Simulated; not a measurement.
# Simulated STM of Rh(332)

Aim: Tersoff-Hamann images and vacuum spectra of Rh(332).

Method: plane-wave DFT, LDA, built-in PAW, in the first sound run; inputs show where later runs differ.

## 1. The starting structure

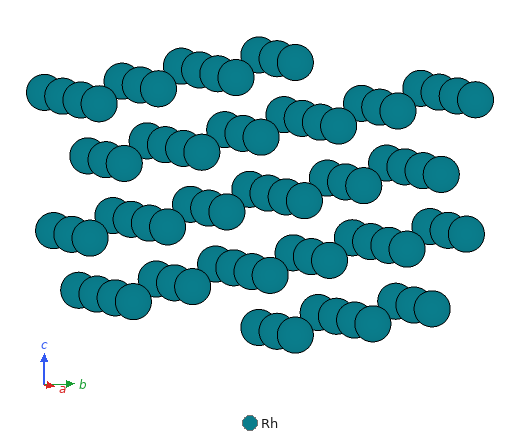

The cell as given, from the side, with the c axis up (rhodium blue). 3×1×1 cells are drawn. Some periodic images of atoms are drawn too.

The cell holds 23 atoms: 23 Rh. Cell: a = 2.687 Å, b = 12.603 Å, c = 25.912 Å, α = 90.0°, β = 90.0°, γ = 90.0°. Vacuum lies along c.

## 2. Relaxation

The structure is relaxed first, because levels and dipoles at a surface follow the positions of the outer atoms.

input.yaml reads:

```yaml
crystal:
  lattice:
    - [2.68700577, 0.0, 0.0]
    - [0.0, 12.6031742, 0.0]
    - [0.0, 0.0, 25.9117899437]
  atoms:
    - { symbol: Rh, position: [0.5, 0.54545455, 0.3280360029] }
    - { symbol: Rh, position: [0.0, 0.72727273, 0.3436690935] }
    - { symbol: Rh, position: [0.5, 0.90909091, 0.3593021842] }
    - { symbol: Rh, position: [0.0, 0.09090909, 0.3749352748] }
    - { symbol: Rh, position: [0.5, 0.27272727, 0.3905683655] }
    - { symbol: Rh, position: [0.0, 0.45454545, 0.4062014561] }
    - { symbol: Rh, position: [0.5, 0.63636364, 0.4218345468] }
    - { symbol: Rh, position: [0.0, 0.81818182, 0.4374676374] }
    - { symbol: Rh, position: [0.5, 0.0, 0.4531007281] }
    - { symbol: Rh, position: [0.0, 0.18181818, 0.4687338187] }
    - { symbol: Rh, position: [0.5, 0.36363636, 0.4843669094] }
    - { symbol: Rh, position: [0.0, 0.54545455, 0.5] }
    - { symbol: Rh, position: [0.5, 0.72727273, 0.5156330906] }
    - { symbol: Rh, position: [0.0, 0.90909091, 0.5312661813] }
    - { symbol: Rh, position: [0.5, 0.09090909, 0.5468992719] }
    - { symbol: Rh, position: [0.0, 0.27272727, 0.5625323626] }
    - { symbol: Rh, position: [0.5, 0.45454545, 0.5781654532] }
    - { symbol: Rh, position: [0.0, 0.63636364, 0.5937985439] }
    - { symbol: Rh, position: [0.5, 0.81818182, 0.6094316345] }
    - { symbol: Rh, position: [0.0, 0.0, 0.6250647252] }
    - { symbol: Rh, position: [0.5, 0.18181818, 0.6406978158] }
    - { symbol: Rh, position: [0.0, 0.36363636, 0.6563309065] }
    - { symbol: Rh, position: [0.5, 0.54545455, 0.6719639971] }
kpoints:
  mp_grid: { grid: [10, 3, 1] }
hamiltonian:
  xc: lda
scf:
  occupations: { method: fermi_dirac, width: 0.1 }
  convergence: { dr2_threshold: 1.0e-08 }
efield:
  axis: 3
  dipole_correction: true
  ramp_position: 0.97
  ramp_width: 0.06
relax:
  f_tol: 0.015
  max_steps: 90
  constraints: [{ sites: [0, 1, 2, 3, 4, 5, 6] }]
output:
  write_potential: true
  write_density: true
  volumetric_format: npy
```

Command:

```sh
$ dft run input.yaml --threads 4 --pin off --max-ram 12288MiB --backend cpu --events-out ev --progress --plain --runs-dir out
```

Numbers of over 12 decimals in the logs are rounded to 6 here.

Output:

```text
Engine: dft, aarch64-unknown-linux-gnu
Pseudopotentials: kind: paw
Pseudopotential: Rh, paw, valence charge 17, recommended cutoff 420 eV (normal), Rh.paw
Functional definition: SPW92
  exchange = slater_x
  correlation = pw_c
Crystal: 23 atoms, lattice volume = 877.498 Å³
Basis set: ecut = 420 eV, 17213 PW (Γ)
Bands: 235, of which v1, the nominal top of the filled ones, is band 196 counted from 1 (195 counted from 0)
Symmetry: 2 space group operations
k-points: 12 of 30 (time reversal used)
Non-local potential: Rh, projectors of the file, l = 0: 3, l = 1: 2, l = 2: 2, l = 3: 1
PAW form: soft (Blöchl's): semilocal exchange-correlation on the pseudo side does not see the compensation charge
PAW frozen core: Rh, regenerated for the run's functional, and the local potential with it (the file was generated under x = pbe(κ = 0.804, μ = 0.219515), c = pbe(β = 0.066725))
PAW one-centre angular grid: Rh, 590 points (default); XC on 64 Gauss nodes
Initial density: superposition of atomic densities (neutral atoms: chi_scale 0, normalization atom), corrected by the library's trained network
Initial wavefunctions: pseudopotential atomic-orbital guess
Functional: x = slater, c = lda
SCF iter   1: F=—  HF=-144396.642877 eV  |F-HF|=—  |Δ(HF+E_count)|=         —  Δρ=8.29e-3  dr2=6.26e-1  ethr=1.77e-3  p=0.000 e·Å  D=5.94e-10 V/Å  ΔV_dip=-0.00 eV  dr2_dipole=8.08e-8  V_vac-E_F(+/−)=5.02/5.02 eV  ⟨swp⟩=8.1  Hψ=12999  notcnv=0  defer=72
efield: sawtooth ramp at fractional position 0.9700 (set: `efield.ramp_position`, or a place that a band, a saddle search or an elastic batch's reference lends), width 0.0600; the density the first Hamiltonian is built on has a dipole p = 0.000 e·Å; the dipole correction subtracts the counter field D = 5.94e-10 V/Å, which shifts the + side's vacuum level by -0.00 eV against the − side's; the planar-averaged density in the ramp window peaks in size at 5.6e-6 e/Å³
preconditioner: auto → LDOS  [metal: Δε(μ)=0.004 eV  Ē_g=5.371 eV  σ=0.100 eV  W_gap=0.01  n_scr=148 (ndim 8)  ℏωp=18.0 eV  f_vac=0.584  D(μ)=36.87/eV (n_scr^D=302)  β→1.0]
SCF iter   2: F=—  HF=-144396.644657 eV  |F-HF|=—  |Δ(HF+E_count)|=   1.78e-3  Δρ=7.13e-3  dr2=3.88e-1  ethr=1.60e-4  p=0.000 e·Å  D=2.24e-5 V/Å  ΔV_dip=-0.00 eV  dr2_dipole=1.10e-7  V_vac-E_F(+/−)=5.35/5.35 eV  ⟨swp⟩=2.2  Hψ=6091  notcnv=0  defer=122
SCF iter   3: F=—  HF=-144396.541267 eV  |F-HF|=—  |Δ(HF+E_count)|=   1.03e-1  Δρ=9.23e-4  dr2=1.08e-2  ethr=9.92e-5  p=-0.000 e·Å  D=-1.01e-6 V/Å  ΔV_dip=0.00 eV  dr2_dipole=4.78e-9  V_vac-E_F(+/−)=5.31/5.31 eV  ⟨swp⟩=3.2  Hψ=6157  notcnv=0  defer=122
SCF iter   4: F=—  HF=-144396.541055 eV  |F-HF|=—  |Δ(HF+E_count)|=   2.12e-4  Δρ=3.32e-4  dr2=3.91e-3  ethr=2.76e-6  p=0.000 e·Å  D=5.05e-6 V/Å  ΔV_dip=-0.00 eV  dr2_dipole=2.40e-7  V_vac-E_F(+/−)=5.34/5.34 eV  ⟨swp⟩=2.6  Hψ=4442  notcnv=0  defer=122
SCF iter   5: F=—  HF=-144396.540725 eV  |F-HF|=—  |Δ(HF+E_count)|=   3.30e-4  Δρ=1.49e-4  dr2=3.07e-4  ethr=1.00e-6  p=-0.000 e·Å  D=-3.06e-7 V/Å  ΔV_dip=0.00 eV  dr2_dipole=5.86e-9  V_vac-E_F(+/−)=5.35/5.35 eV  ⟨swp⟩=2.0  Hψ=3965  notcnv=0  defer=122
SCF iter   6: F=—  HF=-144396.540778 eV  |F-HF|=—  |Δ(HF+E_count)|=   5.26e-5  Δρ=5.20e-5  dr2=5.52e-5  ethr=7.85e-8  p=0.000 e·Å  D=1.92e-6 V/Å  ΔV_dip=-0.00 eV  dr2_dipole=3.08e-8  V_vac-E_F(+/−)=5.35/5.35 eV  ⟨swp⟩=2.2  Hψ=4115  notcnv=0  defer=122
SCF iter   7: F=—  HF=-144396.540776 eV  |F-HF|=—  |Δ(HF+E_count)|=   1.05e-6  Δρ=1.79e-5  dr2=3.91e-6  ethr=1.41e-8  p=0.000 e·Å  D=1.35e-7 V/Å  ΔV_dip=-0.00 eV  dr2_dipole=1.40e-11  V_vac-E_F(+/−)=5.36/5.36 eV  ⟨swp⟩=2.4  Hψ=4099  notcnv=0  defer=122
SCF iter   8: F=—  HF=-144396.540525 eV  |F-HF|=—  |Δ(HF+E_count)|=   2.52e-4  Δρ=5.74e-6  dr2=7.05e-7  ethr=1.00e-9  p=0.000 e·Å  D=9.48e-8 V/Å  ΔV_dip=-0.00 eV  dr2_dipole=3.40e-11  V_vac-E_F(+/−)=5.36/5.36 eV  ⟨swp⟩=2.3  Hψ=4229  notcnv=0  defer=99
SCF iter   9: F=—  HF=-144396.540525 eV  |F-HF|=—  |Δ(HF+E_count)|=   4.71e-7  Δρ=2.05e-6  dr2=8.46e-8  ethr=1.80e-10  p=0.000 e·Å  D=4.50e-8 V/Å  ΔV_dip=-0.00 eV  dr2_dipole=8.19e-14  V_vac-E_F(+/−)=5.36/5.36 eV  ⟨swp⟩=1.7  Hψ=3373  notcnv=0  defer=98
SCF iter  10: F=-144396.540525 eV  HF=-144396.540525 eV  |F-HF|=3.41e-9  |Δ(HF+E_count)|=   4.98e-8  Δρ=6.85e-7  dr2=4.27e-9  ethr=2.56e-12  p=-0.000 e·Å  D=-2.89e-8 V/Å  ΔV_dip=0.00 eV  dr2_dipole=3.25e-12  V_vac-E_F(+/−)=5.36/5.36 eV  ⟨swp⟩=8.4  Hψ=20817  notcnv=0
SCF 1 converged in 10 iterations: F = -144396.540525 eV  dr2 = 4.27e-9
  greatest PAW one-centre occupation: 1.000 electrons in one spin orbital (limit 2), on the Rh atom at site 12 (counted from 0), in its partial waves of l = 0
relax step   1: F+E_penalty+E_count = -144396.54052517 eV  Δ(F+E_penalty+E_count) = +0.000e0 eV  max|allowed force component| = 1.456e0 eV/Å  Δτ_max = 0.0000 Å  (10 SCF iters, accepted)
Initial density: handed on by an earlier stage of this run
Initial wavefunctions: those handed on with the density
iter 1 solved again at ethr=2.78e-3 eV; its pass at ethr=3.10e-3 eV (dr2=1.09e1 eV) is discarded
SCF iter   1: F=—  HF=-144397.114453 eV  |F-HF|=—  |Δ(HF+E_count)|=         —  Δρ=1.41e-2  dr2=9.51e0  ethr=2.78e-3  p=0.000 e·Å  D=1.67e-7 V/Å  ΔV_dip=-0.00 eV  dr2_dipole=3.07e0  V_vac-E_F(+/−)=5.33/5.33 eV  ⟨swp⟩=1.0  Hψ=9216  notcnv=0  defer=106
efield: sawtooth ramp at fractional position 0.9700 (set: `efield.ramp_position`, or a place that a band, a saddle search or an elastic batch's reference lends), width 0.0600; the density the first Hamiltonian is built on has a dipole p = 0.000 e·Å; the dipole correction subtracts the counter field D = 1.67e-7 V/Å, which shifts the + side's vacuum level by -0.00 eV against the − side's; the planar-averaged density in the ramp window peaks in size at 2.7e-6 e/Å³
preconditioner: auto → LDOS  [metal: Δε(μ)=0.006 eV  Ē_g=5.487 eV  σ=0.100 eV  W_gap=0.02  n_scr=148 (ndim 8)  ℏωp=18.0 eV  f_vac=0.588  D(μ)=37.10/eV (n_scr^D=302)  β→1.0]
SCF iter   2: F=—  HF=-144396.979224 eV  |F-HF|=—  |Δ(HF+E_count)|=   1.35e-1  Δρ=5.02e-3  dr2=2.09e-1  ethr=2.43e-3  p=-0.003 e·Å  D=-6.00e-4 V/Å  ΔV_dip=0.02 eV  dr2_dipole=1.22e-2  V_vac-E_F(+/−)=5.38/5.36 eV  ⟨swp⟩=2.0  Hψ=2773  notcnv=0  defer=106
SCF iter   3: F=—  HF=-144396.954636 eV  |F-HF|=—  |Δ(HF+E_count)|=   2.46e-2  Δρ=3.64e-3  dr2=1.55e-1  ethr=5.35e-5  p=0.016 e·Å  D=3.20e-3 V/Å  ΔV_dip=-0.08 eV  dr2_dipole=1.75e-2  V_vac-E_F(+/−)=5.28/5.36 eV  ⟨swp⟩=3.0  Hψ=6464  notcnv=0  defer=113
[...]
preconditioner: auto → LDOS  [metal: Δε(μ)=0.004 eV  Ē_g=5.570 eV  σ=0.100 eV  W_gap=0.01  n_scr=148 (ndim 8)  ℏωp=18.0 eV  f_vac=0.593  D(μ)=35.43/eV (n_scr^D=286)  β→1.0]
SCF iter   2: F=—  HF=-144397.078178 eV  |F-HF|=—  |Δ(HF+E_count)|=   2.99e-4  Δρ=2.91e-4  dr2=6.17e-4  ethr=1.39e-6  p=-0.000 e·Å  D=-1.64e-6 V/Å  ΔV_dip=0.00 eV  dr2_dipole=1.12e-5  V_vac-E_F(+/−)=5.35/5.35 eV  ⟨swp⟩=2.0  Hψ=4482  notcnv=0  defer=116
SCF iter   3: F=—  HF=-144397.078083 eV  |F-HF|=—  |Δ(HF+E_count)|=   9.51e-5  Δρ=1.36e-4  dr2=2.13e-4  ethr=1.58e-7  p=0.000 e·Å  D=1.66e-5 V/Å  ΔV_dip=-0.00 eV  dr2_dipole=7.41e-6  V_vac-E_F(+/−)=5.35/5.35 eV  ⟨swp⟩=2.9  Hψ=5949  notcnv=0  defer=116
SCF iter   4: F=—  HF=-144397.078043 eV  |F-HF|=—  |Δ(HF+E_count)|=   4.05e-5  Δρ=3.00e-5  dr2=1.23e-5  ethr=5.44e-8  p=0.000 e·Å  D=1.34e-5 V/Å  ΔV_dip=-0.00 eV  dr2_dipole=7.03e-9  V_vac-E_F(+/−)=5.35/5.35 eV  ⟨swp⟩=2.3  Hψ=4247  notcnv=0  defer=116
SCF iter   5: F=—  HF=-144397.077798 eV  |F-HF|=—  |Δ(HF+E_count)|=   2.44e-4  Δρ=1.13e-5  dr2=2.70e-6  ethr=3.14e-9  p=0.000 e·Å  D=1.13e-5 V/Å  ΔV_dip=-0.00 eV  dr2_dipole=2.82e-9  V_vac-E_F(+/−)=5.35/5.35 eV  ⟨swp⟩=2.4  Hψ=4732  notcnv=0  defer=116
SCF iter   6: F=—  HF=-144397.077800 eV  |F-HF|=—  |Δ(HF+E_count)|=   1.36e-6  Δρ=4.84e-6  dr2=4.23e-7  ethr=6.92e-10  p=0.000 e·Å  D=1.53e-5 V/Å  ΔV_dip=-0.00 eV  dr2_dipole=1.23e-10  V_vac-E_F(+/−)=5.35/5.35 eV  ⟨swp⟩=2.1  Hψ=3902  notcnv=0  defer=116
SCF iter   7: F=—  HF=-144397.077800 eV  |F-HF|=—  |Δ(HF+E_count)|=   3.03e-7  Δρ=1.56e-6  dr2=3.08e-8  ethr=1.08e-10  p=0.000 e·Å  D=1.59e-5 V/Å  ΔV_dip=-0.00 eV  dr2_dipole=2.95e-10  V_vac-E_F(+/−)=5.35/5.35 eV  ⟨swp⟩=1.8  Hψ=3431  notcnv=0  defer=116
SCF iter   8: F=-144397.077800 eV  HF=-144397.077800 eV  |F-HF|=5.38e-9  |Δ(HF+E_count)|=   4.34e-8  Δρ=4.82e-7  dr2=1.77e-9  ethr=2.56e-12  p=0.000 e·Å  D=1.64e-5 V/Å  ΔV_dip=-0.00 eV  dr2_dipole=5.94e-12  V_vac-E_F(+/−)=5.35/5.35 eV  ⟨swp⟩=9.4  Hψ=19311  notcnv=0
SCF 5 converged in 8 iterations: F = -144397.077800 eV  dr2 = 1.77e-9
relax step   5: F+E_penalty+E_count = -144397.07780000 eV  Δ(F+E_penalty+E_count) = -1.507e-3 eV  max|allowed force component| = 1.465e-2 eV/Å  Δτ_max = 0.0115 Å  (8 SCF iters, accepted)
NSCF: frozen V_eff on 12 k-points
the band table was solved once a step of the walk had ended and its energy, with any forces and stress, was formed, with the checks that follow a solve (11571 applications of the Hamiltonian). They found nothing against the state; the energy, forces and stress were not computed again (output.eigenvalues in the input reference)
WARN: The output density's exchange-correlation potential varies sharply where the density is thin. Do not read a vacuum level from v_tot or v_xc, or from such a field of the output density. On a cell that repeats whose density bears no net charge and no dipole along the vacuum's axis use v_es (v_loc + v_h of the components); under efield.dipole_correction with no amplitude use v_es + v_field, which holds any externa [...]
SCF converged after 8 iterations
Free energy (F): -144397.077800 eV
Harris-Foulkes:  -144397.077800 eV  (|F-HF|=5.38e-9)
Internal energy: -144395.902195 eV  (E = F + TS)
E sigma→0 (E₀):  -144396.489998 eV
Entropy (-TS):   -1.175605 eV (-51.113 meV/atom)
Fermi energy:    4.545259 eV
Dipole field:    D = 0.000018 V/Å  (p = 0.000087 e·Å, saw-weighted, corrected)
Work function:   Φ+ = 5.3452 eV   Φ− = 5.3456 eV
Levels:          The Fermi level and band energies are counted from a zero that moves with the ramp; work functions are not
--- Per-component energies (eV) ---
  E_band       = -8860.628966
  E_kinetic    = 13181.013702
  E_local      = -783783.818068  (includes V_loc(G=0)·N_el)
  E_nonlocal   = 8305.051084
  E_hartree    = 383064.645047
  E_xc         = -5060.057482
  E_vxc        = -6379.224646  (∫ρ·V_xc dr)
  E_paw        = -79674.675172  (= ΣΔE_a)
  E_vpaw       = -6312.955730  (= ΣTr[D̂ρ^β])
  E_aug_tail   = 0.017120  (compensation charges beyond the density's cutoff)
  E_efield     = 0.000000  (sawtooth field / dipole correction)
  E_vefield    = 0.000699  (∫n·V_field dr)
  E_ewald      = 319557.604483
  E_core_change = 14.317090  (= ΣΔE_core)
  E_smearing   = -1.175605  (= −TS)
  E_closure    = -0.000000  (closes the sum)
  Σ components = -144397.077800   (vs F -144397.077800, Δ=0.00e0)
--- Forces (eV/Å), atoms counted from 1 ---
  atom   1  Rh     0.00000000     0.64957490     1.32614452
  atom   2  Rh     0.00000000    -0.35140836     0.35918281
  atom   3  Rh     0.00000000    -0.22596304     0.09239503
  atom   4  Rh     0.00000000     0.00945322     0.01969795
  atom   5  Rh     0.00000000    -0.06431499    -0.11919810
  atom   6  Rh     0.00000000     0.00404945    -0.85200228
  atom   7  Rh     0.00000000    -0.01820128    -0.82620242
  atom   8  Rh     0.00000000    -0.00225104    -0.00428098
  atom   9  Rh     0.00000000     0.00103766     0.00314066
  atom  10  Rh     0.00000000    -0.00581838    -0.00316596
  atom  11  Rh     0.00000000    -0.00096087     0.01133780
  atom  12  Rh     0.00000000    -0.01217511    -0.00322453
  atom  13  Rh     0.00000000     0.00765533     0.00434437
  atom  14  Rh     0.00000000     0.00693330    -0.00069283
  atom  15  Rh     0.00000000    -0.00526587    -0.00257334
  atom  16  Rh     0.00000000     0.00649376     0.00615045
  atom  17  Rh     0.00000000    -0.00063749    -0.01465369
  atom  18  Rh     0.00000000     0.00691720    -0.00420499
  atom  19  Rh     0.00000000    -0.00429900    -0.00576890
  atom  20  Rh     0.00000000    -0.00123590    -0.00048597
  atom  21  Rh     0.00000000     0.00082494    -0.00332622
  atom  22  Rh     0.00000000     0.00156924     0.00548179
  atom  23  Rh     0.00000000    -0.00199684     0.01177184
  max |Σ_I F_I| component: 1.33e-4 eV/Å
--- Band table (eV; the first three rows and the last of 12) ---
  k-point 0: bands = [... 192 lower, 4.2018, 4.2536, 4.2839, 4.3484, 4.4675, 4.4979, 4.5149, 4.5199, ... 35 higher]
  k-point 1: bands = [... 192 lower, 4.0857, 4.2172, 4.2595, 4.2961, 4.3231, 4.4316, 4.5044, 4.5222, ... 35 higher]
  k-point 2: bands = [... 192 lower, 3.9578, 4.0095, 4.1100, 4.1324, 4.1832, 4.2546, 4.3335, 4.4867, ... 35 higher]
  k-point 11: bands = [... 192 lower, 5.0359, 5.0557, 5.0976, 5.1135, 5.1441, 5.1514, 5.2585, 5.2634, ... 35 higher]
--- Relaxed structure (5 steps of the walk, 5 accepted, 0 SCFs on fresh bases) ---
  F+E_penalty+E_count = -144397.07780000 eV   max|allowed force component| = 1.465e-2 eV/Å
  atoms:
    - { symbol: Rh, position: [0.5, 0.54545455, 0.3280360029] }
    - { symbol: Rh, position: [0.0, 0.727273, 0.343669] }
    - { symbol: Rh, position: [0.5, 0.909091, 0.3593021842] }
    - { symbol: Rh, position: [0.0, 0.09090909, 0.374935] }
    - { symbol: Rh, position: [0.5, 0.27272727, 0.390568] }
    - { symbol: Rh, position: [0.0, 0.454545, 0.406201] }
    - { symbol: Rh, position: [0.5, 0.63636364, 0.421835] }
    - { symbol: Rh, position: [0.0, 0.818460, 0.434669] }
    - { symbol: Rh, position: [0.5, -0.000274232, 0.450125] }
    - { symbol: Rh, position: [0.0, 0.182099, 0.465493] }
    - { symbol: Rh, position: [0.5, 0.364195, 0.481580] }
    - { symbol: Rh, position: [0.0, 0.546041, 0.497515] }
    - { symbol: Rh, position: [0.5, 0.727075, 0.511881] }
    - { symbol: Rh, position: [0.0, 0.908654, 0.526078] }
    - { symbol: Rh, position: [0.5, 0.090464, 0.541134] }
    - { symbol: Rh, position: [0.0, 0.270395, 0.556671] }
    - { symbol: Rh, position: [0.5, 0.452952, 0.572355] }
    - { symbol: Rh, position: [0.0, 0.639254, 0.590575] }
    - { symbol: Rh, position: [0.5, 0.820436, 0.602303] }
    - { symbol: Rh, position: [0.0, 0.000626907, 0.616652] }
    - { symbol: Rh, position: [0.5, 0.181670, 0.632061] }
    - { symbol: Rh, position: [0.0, 0.360334, 0.647128] }
    - { symbol: Rh, position: [0.5, 0.536029, 0.660647] }
```

Wall time 11 min (4 threads of Arm Neoverse V1, shared host); peak memory 4.2 GiB.

The steps of the relaxation:

| step | energy less that of the first step (eV) | largest force component (eV/Å) |
| --- | --- | --- |
| 1 | 0.0000 | 1.4563 |
| 2 | -0.3821 | 0.3997 |
| 3 | -0.5328 | 0.0793 |
| 4 | -0.5358 | 0.1226 |
| 5 | -0.5373 | 0.0147 |

The run keeps the 2 symmetry operations that it works with, so distortions that break them were not tested.

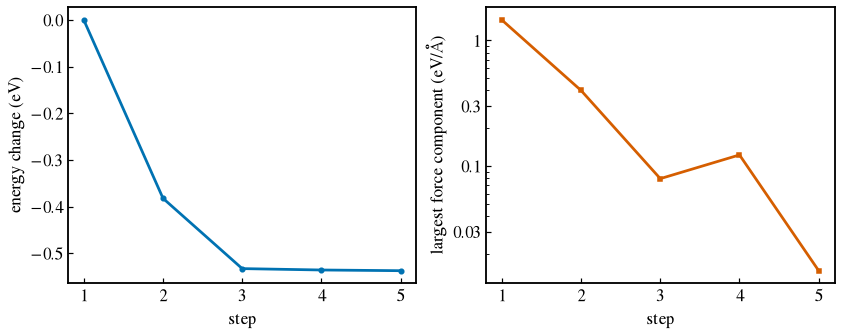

Energy and largest force along the relaxation.

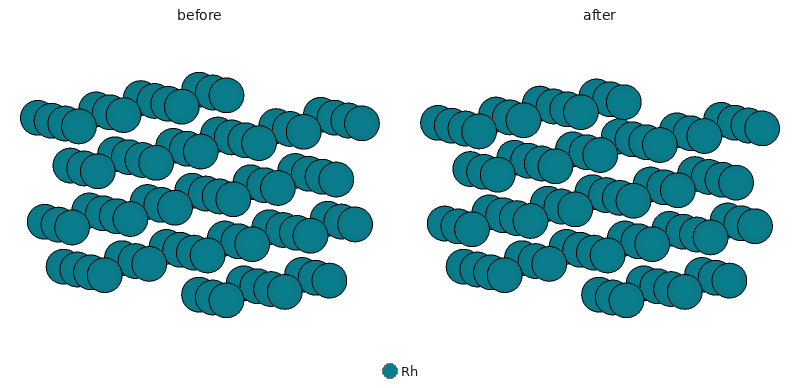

The structure before and after the relaxation, drawn at the same scale.

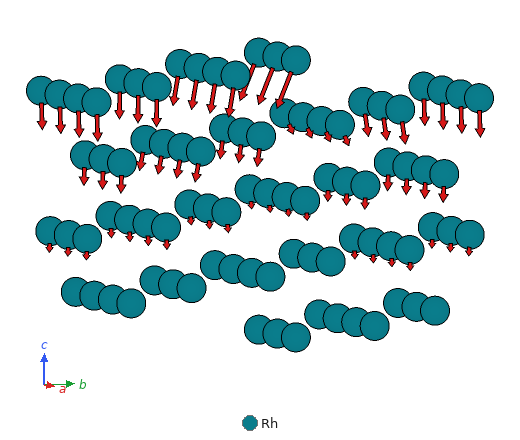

Displacements in the relaxation, exaggerated; the longest in the cell stands for 0.32 Å. 3×1×1 cells are drawn. Some periodic images of atoms are drawn too.

The atoms that moved most (Å):

| atom | dx | dy | dz | length |
| --- | --- | --- | --- | --- |
| Rh23 | 0.000 | -0.119 | -0.293 | 0.316 |
| Rh22 | 0.000 | -0.042 | -0.238 | 0.242 |
| Rh21 | 0.000 | -0.002 | -0.224 | 0.224 |
| Rh20 | 0.000 | 0.008 | -0.218 | 0.218 |
| Rh19 | 0.000 | 0.028 | -0.185 | 0.187 |
| Rh16 | 0.000 | -0.029 | -0.152 | 0.155 |
| Rh17 | 0.000 | -0.020 | -0.151 | 0.152 |
| Rh15 | 0.000 | -0.006 | -0.149 | 0.150 |

The relaxed structure:

```cif
data_structure
_symmetry_space_group_name_H-M 'P 1'
_symmetry_Int_Tables_number 1
_cell_length_a 2.6870
_cell_length_b 12.6032
_cell_length_c 25.9118
_cell_angle_alpha 90.000
_cell_angle_beta 90.000
_cell_angle_gamma 90.000
_cell_volume 877.50
loop_
_atom_site_label
_atom_site_type_symbol
_atom_site_fract_x
_atom_site_fract_y
_atom_site_fract_z
_atom_site_occupancy
Rh1 Rh 0.50000 0.54545 0.32804 1
Rh2 Rh 0.00000 0.72727 0.34367 1
Rh3 Rh 0.50000 0.90909 0.35930 1
Rh4 Rh 0.00000 0.09091 0.37494 1
Rh5 Rh 0.50000 0.27273 0.39057 1
Rh6 Rh 0.00000 0.45455 0.40620 1
Rh7 Rh 0.50000 0.63636 0.42183 1
Rh8 Rh 0.00000 0.81846 0.43467 1
Rh9 Rh 0.50000 0.99973 0.45013 1
Rh10 Rh 0.00000 0.18210 0.46549 1
Rh11 Rh 0.50000 0.36419 0.48158 1
Rh12 Rh 0.00000 0.54604 0.49751 1
Rh13 Rh 0.50000 0.72708 0.51188 1
Rh14 Rh 0.00000 0.90865 0.52608 1
Rh15 Rh 0.50000 0.09046 0.54113 1
Rh16 Rh 0.00000 0.27040 0.55667 1
Rh17 Rh 0.50000 0.45295 0.57236 1
Rh18 Rh 0.00000 0.63925 0.59057 1
Rh19 Rh 0.50000 0.82044 0.60230 1
Rh20 Rh 0.00000 0.00063 0.61665 1
Rh21 Rh 0.50000 0.18167 0.63206 1
Rh22 Rh 0.00000 0.36033 0.64713 1
Rh23 Rh 0.50000 0.53603 0.66065 1
```

This step gave:

| Quantity | Value |
| --- | --- |
| energy at zero smearing | -144396.4900 eV |
| work function, upper face | 5.345 eV |
| dipole along the normal | 8.69e-5 e·Å |

The relaxation took 5 steps and lowered the energy by 0.54 eV; the largest force on the free atoms ends at 0.015 eV/Å.

The work function of the upper face is 5.35 eV.

(Part 1 of 3 ends here.)

[Logs are printed without paths, hosts, clocks, repeated set-up lines and the standing remarks that a program may print on its own settings, such as how far it seeks lower states.]

[Hosts, paths, dates, database ids (printed as entryN), source tags and the programs' standing remarks are cut or masked in the printed files.]
